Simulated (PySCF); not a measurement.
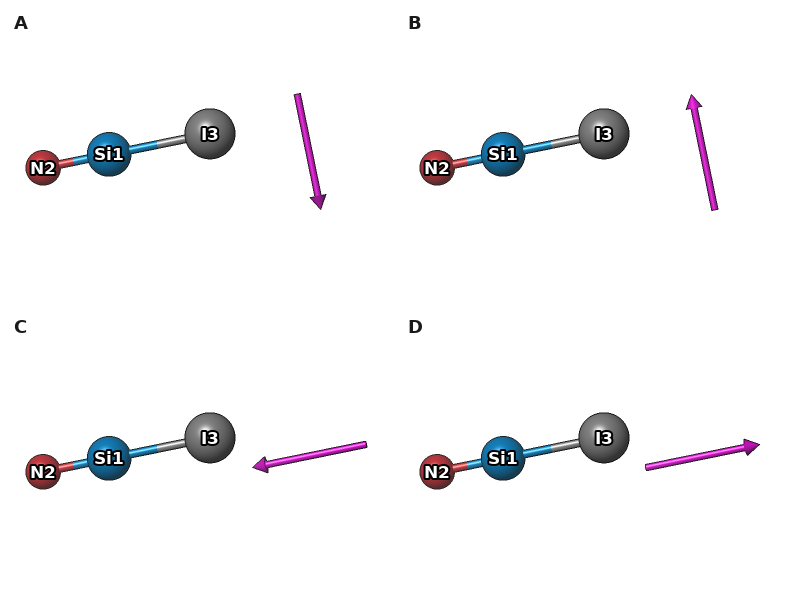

The same molecule four times, each with an arrow. The geometry was computed by an optimisation with PBE0/def2-TZVP with core potentials. Level of theory: RKS-based PBE0, Si def2-TZVP, N def2-TZVP, I def2-TZVP with ECP28; scalar-relativistic core potentials; density fitting (PySCF 2.14.0).

Question: Which arrow points along the dipole moment, from the negative to the positive end?

Answer: D. The dipole moment is 5.27 D; it points from the side of N2 to the side of I3 (the outermost atoms at the two ends).

Cost: the PySCF run behind this (3 atoms in its input) took 2.1 min on 2 threads (processor not recorded).
